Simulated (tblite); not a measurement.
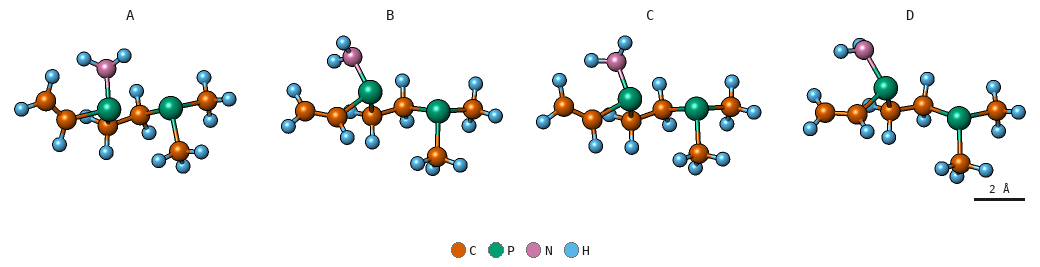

4 geometries from one relaxation of C6H15NP2, in shuffled order. A ball-and-stick model, seen at a tilt.

Level of theory: GFN2-xTB geometry optimisation, gas phase in tblite 0.8.0. 

Q: Order the frames from highest to lowest energy.

A: D, B, C, A. They are steps 0, 49, 85, 176, at +163.3 kJ/mol, +30.0 kJ/mol, +12.8 kJ/mol relative to the last. After 176 geometry steps the energy has fallen by 163.3 kJ/mol. An H atom moves most after the best rigid fit: 2.57 Å. Largest moves by element: H 2.57 Å, N 1.20 Å, P 0.88 Å, C 0.80 Å. Among the contacts that change: P–P 3.450 → 2.720 Å, N–P 1.805 → 1.693 Å, C–H 1.132 → 1.089 Å, H–N 1.050 → 1.014 Å. Bond angles that change, for instance: C–P–C 114.0° → 99.5°, N–P–C 110.7° → 99.0°, C–P–C 107.0° → 98.1°. Groups turn about N–P by about 120°, C–P by about 60°, C–C by about 35°.
